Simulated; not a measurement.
# Infrared spectrum of NaLuSe₂ from first principles

NaLuSe₂ in the tetragonal space group P4̄m2, a = 4.315 Å and c = 6.851 Å. The modes were computed with PBEsol by linear response, at the computed lattice constants. Each line is drawn with a width of 12 cm⁻¹, chosen for the plot; the lines are those of transverse modes, and the longitudinal ones of polar modes lie higher.

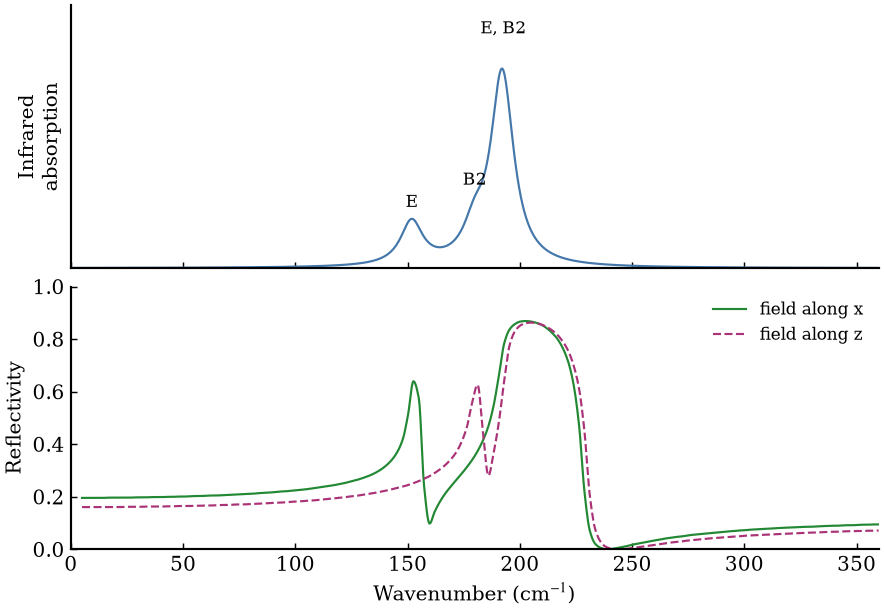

Of the 12 modes at the zone centre three are acoustic. The other 9 lie at six frequencies. In the infrared spectrum the E mode at 191.7 cm⁻¹ stands out. With the field along x more than 80 % of the light is reflected from about 195 to 215 cm⁻¹: the reststrahlen band. The reflectivity treats each mode as an oscillator whose damping is assumed to be 2 % of its frequency.

This is a hypothetical crystal: its structure was drawn up for calculations, not measured.

Measured cost: 8.2 min on 2 threads of Arm Neoverse V1, shared host (DFPT phonons, PBEsol, NaLuSe2, 4 atoms, k-mesh 6×6×4, cutoff 420 eV).
